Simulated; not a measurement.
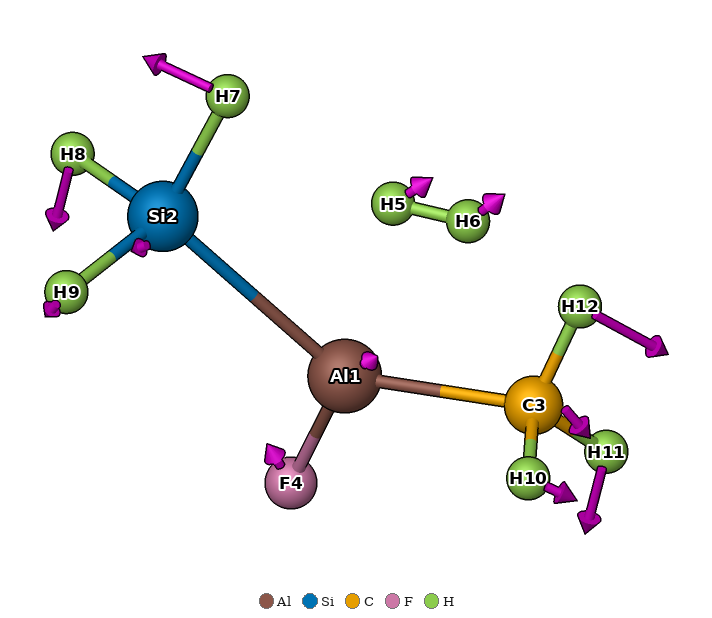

The arrows show one normal mode. Harmonic vibrations computed with RKS PBE0-D4/def2-TZVP at a stationary point of the same level.

Q: At what wavenumber does it lie?

A: 113 cm⁻¹; it is mode 4 of 30 counted from the lowest.

Run time: the PBE0-D4/def2-TZVP vibrational analysis behind this (12 atoms in its input) needed 2 min on 4 threads of Arm Neoverse V1. The host was shared, and the program was a development build.
